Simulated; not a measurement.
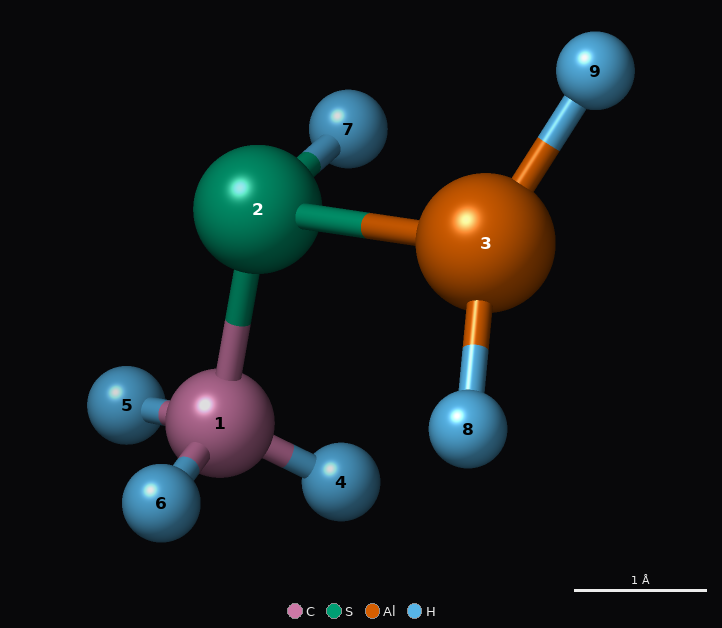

Numbered structure. Charge +1, singlet. The geometry was computed by an optimisation with PBE0-D4/def2-TZVP. No frequency run is at hand to confirm it as a minimum.

### What is the geometry at S2?

S2 has 3 neighbours (C1 at 1.81, Al3 at 2.37, H7 at 1.35 Å); the arrangement is trigonal pyramidal.

### How are the neighbours of atom 3 arranged?

Al3 has 3 neighbours (S2 at 2.37, H8 at 1.56, H9 at 1.56 Å); the arrangement is trigonal planar.

### What is the geometry at C1?

C1 has 4 neighbours (S2 at 1.81, H4 at 1.09, H5 at 1.09, H6 at 1.09 Å); the arrangement is tetrahedral.

Time and hardware: the PBE0-D4/def2-TZVP relaxation behind this (9 atoms in its input) took 41 s on 2 threads of Arm Neoverse V2. The host was shared, and the program was a development build.
